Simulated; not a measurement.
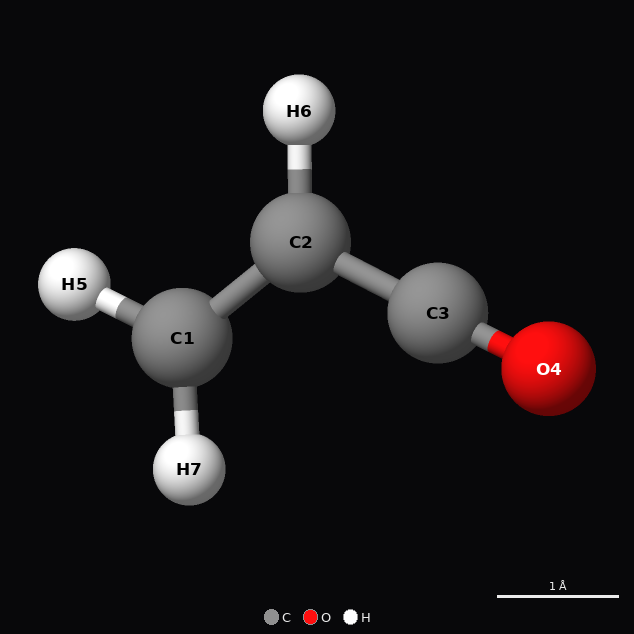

The atoms are numbered. The species has charge +1 and is a spin singlet. Computed geometry: PBE0-D4/def2-TZVP optimisation. No frequency run is at hand to confirm it as a minimum.

> Describe the coordination of atom 1.

C1 has 3 neighbours (C2 at 1.34, H5 at 1.09, H7 at 1.09 Å); the arrangement is trigonal planar.

> Describe the coordination of atom 2.

C2 has 3 neighbours (C1 at 1.34, C3 at 1.39, H6 at 1.09 Å); the arrangement is trigonal planar.

> How are the neighbours of atom 3 arranged?

C3 has 2 neighbours (C2 at 1.39, O4 at 1.12 Å); the arrangement is linear.

The PBE0-D4/def2-TZVP run behind this (7 atoms in its input) took 8 s (wall time) on 2 threads of Intel Xeon 6975P-C. The host was shared with other jobs. The program was a development build.
